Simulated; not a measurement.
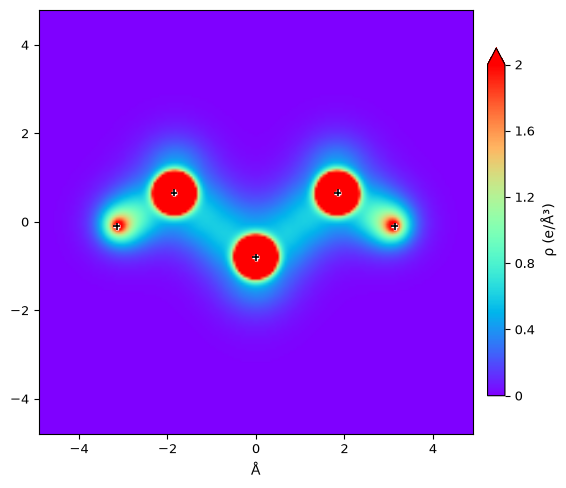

The electron density on a plane through atoms (crosses mark nuclei in the plane).

Method: isolated molecule in a Gaussian basis; Kohn-Sham density functional theory, functional PBE0.

Candidates:
A. CH$_{3}$ClO$_{2}$W (SMILES [CH3][W](=[O])(=[O])[Cl])
B. C$_{2}$H$_{6}$CdClN (SMILES C[N](C)[Cd][Cl])
C. BH$_{9}$Si$_{3}$ (SMILES B[SiH]([SiH3])[SiH3])

**Which candidate gave the map?**

Candidate C: BH$_{9}$Si$_{3}$ on the plane of atoms Si3, Si2 and Si4, which holds Si and H. Si–Si (2.35 Å): ρ is about 0.6 e/Å³ halfway. Si–H (1.50 Å): the density is about 0.78 e/Å³ at the midpoint.

Timing: 3 timed runs behind this (inputs of 8 to 13 atoms) took 6 to 12 s of wall time each, on 2 threads of various Arm Neoverse and Intel Xeon processors. The hosts were shared, so the times are rough. The program was a development build.
